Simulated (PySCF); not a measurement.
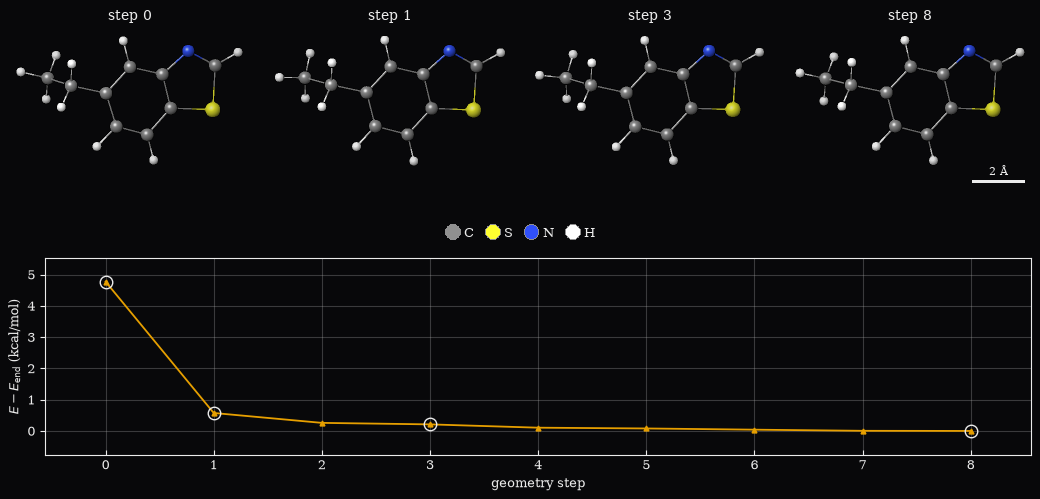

Frames of a relaxation of C9H9NS, marked on the history of the run. Style: ball-and-stick. Shown at a tilt.

The start comes from GFN2-xTB. Its atoms were then displaced at random by about 0.01 Å.

Level of theory: PySCF 2.14.0, density-fitted response routines, PBE0-D3(BJ)/def2-SVP geometry optimisation, gas phase. 

Q: What happens along the run?

A: After 8 geometry steps the energy has fallen by 4.77 kcal/mol. The largest moves after the best rigid fit, 0.12 Å, are those of H atoms. Largest moves by element: H 0.12 Å, C 0.08 Å, N 0.05 Å, S 0.01 Å. Near-neighbour distances that change, for instance: C–H 1.052 → 1.094 Å, C–C 1.349 → 1.387 Å, C–H 1.138 → 1.101 Å, C–H 1.070 → 1.101 Å. Bond angles that change, for instance: C–C–H 115.4° → 118.8°, H–C–H 104.8° → 108.1°, C–C–C 109.4° → 112.6°. From step 0 to 1: an H atom moves most (0.26 Å), energy −4.20 kcal/mol. From step 1 to 3: H atoms move most (0.13 Å), energy −0.36 kcal/mol. From step 3 to 8: an H atom moves most (0.17 Å), energy −0.21 kcal/mol.

| step | E − E(0), kcal/mol |
| --- | --- |
| 0 | 0.00 |
| 1 | -4.20 |
| 2 | -4.52 |
| 3 | -4.56 |
| 4 | -4.67 |
| 5 | -4.70 |
| 6 | -4.73 |
| 7 | -4.77 |
| 8 | -4.77 |

Cost: the PBE0-D3(BJ)/def2-SVP geometry optimisation behind this (20 atoms in its input) took 1.9 min of wall time on 2 threads of AMD EPYC 9R45, with a peak memory of 1.2 GiB. The host was shared with other jobs, which can slow a run.
